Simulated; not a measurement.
# Single-point calculation, with input and output: W

- system: W (2 atoms in the cell)
- method: DFT, PBEsol, all-electron LAPW, scalar-relativistic

The structure was built on a prototype by a generator; it need not be a known phase. It belongs to a series of runs on one base structure; here: shortest bond scaled by 0.7, LAPW.

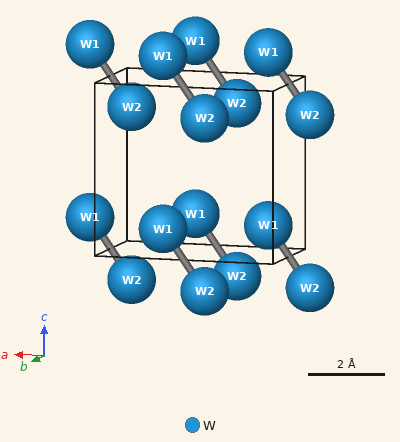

Figure 1. The structure as given in the input (ball-and-stick view of the cell 2 times as large as that of the calculation, set on its symmetry axes, seen at an oblique angle; atoms are numbered from 1 in the order of the input). An atom can appear more than once, as a periodic image. Near neighbours in the periodic cell (some may lie outside the picture): W has 1 W at 1.98 Å.

Input file:
```yaml
crystal:
  lattice:
    - [2.844510009, 0.0, 0.0]
    - [-1.4222550045, 2.4634179291, 0.0]
    - [0.0, 0.0, 4.6081062146]
  atoms:
    - { symbol: W, position: [0.2333333333, 0.6166666667, 0.175] }
    - { symbol: W, position: [0.7666666667, 0.3833333333, 0.825] }
kpoints:
  mp_grid: { grid: [12, 12, 7] }
scf:
  occupations: { method: fermi_dirac, width: 0.05 }
hamiltonian:
  xc: pbesol
  pseudopotentials: { kind: all_electron, lapw: { basis_error: 0.001 } }
output:
  forces: true
  stress: true
  eigenvalues: true
  populations: true
```

Hardware: 1 thread of Arm Neoverse V2, 112 GiB of memory available, shared host.

Run as:
```bash
dft run input.yaml --threads 1 --pin off --max-ram 2048MiB --backend cpu --events-out ev --progress --plain --runs-dir out
```

Output:
```
W: projections on atomic orbitals take those of the free atom 1s2 2s2 2p6 3s2 3p6 3d10 4s2 4p6 4d10 4f14 5s2 5p6 5d4 6s2, of charge +0.00 (hamiltonian.pseudopotentials.projection_atoms)
LAPW: plane waves up to 13.201 Å⁻¹, error target 1.0e-3 eV per atom; small_component_spin mean_spin; W in spheres of 0.990 Å, 46 of its electrons in bands, Dirac shells [] (how accurate: hamiltonian.pseudopotentials.lapw.basis_error, Limitations)
Engine: dft, aarch64-unknown-linux-gnu
Pseudopotentials: kind: all_electron
Pseudopotential: W, LAPW, valence charge 46, lapw/all_electron/scalar/gaussian/W, Koelling and Harmon's equation, gaussian nucleus
Functional definition: PBEsol
  exchange = pbesol_x
  correlation = pbesol_c
name one with --spill-dir DIR, on a local disk that has 333.7 MiB free on top of a fifth of its size, which is kept free (a 1 TiB disk: 205.13 GiB free)
with nothing else changed it takes a maximum of at least 2.14 GiB, with nothing to spare, and 2.36 GiB leaves up to a tenth: --max-ram 2.36GiB where that set the maximum, else more of the term that did, and with no share typed, where 2.36 GiB is over 0.88 of the host's memory or its container's limit, a share of 0.88 or more that holds the maximum too (--max-ram-frac F), where one does; The budget is ten elevenths of this run's memory maximum, which was set by `override`, `--max-ram`. Only more of that lifts it, as far as the next of its terms, where there is one: `probe`, the memory found free on the host or within its container's limit (plus what this process already holds); `hard-limit-fraction`, `--max-ram-frac`'s share of the host's memory or its container's limit, at most the whole. Or run on fewer --threads (every phase holds memory for each worker), or reduce the deck (k-points, bands, cutoff, basis.xc_grid; a resume cannot: its deck is fixed); --dry-run prints the memory plan (there is none under scf.eigensolver.kind: dense, nor of a phonons: deck that is refused for the q-mesh of its integrals; under relax.cell it leaves out what runs after the relaxation; the manual's page Python interface lists what else it leaves out, under The engine at run.memory_plan())
```

Outcome:

```json
{"quantity": "outcome", "value": "refused by the program"}
{"quantity": "space group (tolerance 0.01 Å)", "value": "C2/m (12)"}
```

Diagnosis:

The program refused the input: “memory limit exceeded: the `scf loop` phase needs 2.14 GiB against the run's memory maximum of 2.00 GiB; largest carriers: full-potential basis 0.91 GiB, full-potential states 0.42 GiB, wavefunctions 0.37 GiB, unmodelled-tail allowance 0.28 GiB, full-potential band sums 0.08 GiB …”

The run behind this (2 atoms in its input) lasted 0.52 s of wall time on one thread of Arm Neoverse V2. The machine was shared, and the program was a development build.
